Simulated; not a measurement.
Consider Cd(0001) monolayer.

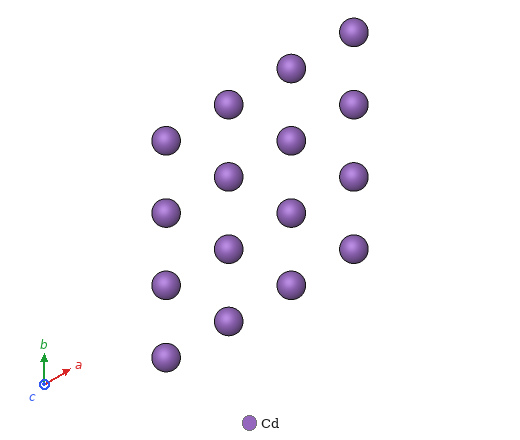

The structure (cadmium purple). 4×4×1 cells are drawn.

The cell holds 1 atom: 1 Cd. Its edges and angles: a = 2.980 Å, b = 2.980 Å, c = 18.000 Å, α = 90.0°, β = 90.0°, γ = 60.0°. Vacuum lies along c.

```xyz
1
Lattice="2.9800 0.0000 0.0000 1.4900 2.5808 0.0000 0.0000 0.0000 18.0000" Properties=species:S:1:pos:R:3
Cd    2.9800    1.7205    9.0000
```

Level of theory: plane-wave DFT, PBE, built-in PAW. Settings: metal Cd, face 0001, setting 1 layer.

Running mean over 2.81 Å of the planar mean; the ramp of the sawtooth is left out.

Question: Predict the electron's electrostatic potential energy less the Fermi level against z.

In the vacuum the potential turns flat, and its height over the Fermi level, 3.71 eV, is the work function of the face beside that plateau.

Table of electron's electrostatic potential energy less the Fermi level by z:

| z (Å) | electron's electrostatic potential energy less the Fermi level (eV) |
| --- | --- |
| 3 | 3.71 |
| 4 | 3.71 |
| 5 | 3.69 |
| 6 | 3.56 |
| 7 | 2.12 |
| 8 | -2.54 |
| 9 | -4.45 |
| 10 | -2.54 |
| 11 | 2.12 |
| 12 | 3.56 |
| 13 | 3.69 |
| 14 | 3.71 |
| 15 | 3.71 |

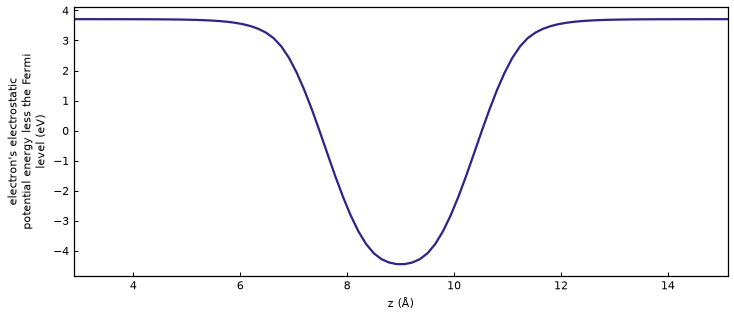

Electron's electrostatic potential energy less the Fermi level against z.

Measured cost of this study's runs, whether or not they are used above (SCF, PBE, Cd, k-mesh 16×16×1, cutoff 420 eV), all on 4 threads of Intel Xeon 6975P-C (Granite Rapids), shared host:

| atoms | runs | wall time |
| --- | --- | --- |
| 1 | 1 | 2.3 s |
| 2 | 1 | 4.8 s |
| 3 | 1 | 9.7 s |
| 4 | 1 | 12 s |
| 5 | 1 | 16 s |
| 6 | 1 | 20 s |
| 8 | 1 | 35 s |
| 10 | 1 | 55 s |
| 13 | 1 | 87 s |
| 7 | 3 | 20 to 31 s each |

[Logs are printed without paths, hosts, clocks, repeated set-up lines and the standing remarks that a program may print on its own settings, such as how far it seeks lower states.]

[Hosts, paths, dates, database ids (printed as entryN), source tags and the programs' standing remarks are cut or masked in the printed files.]

[Maps of the electrostatic potential energy from the program leave out the sawtooth potential of an applied field or a dipole correction, so their vacuum need not be flat; planar profiles and work functions include it.]
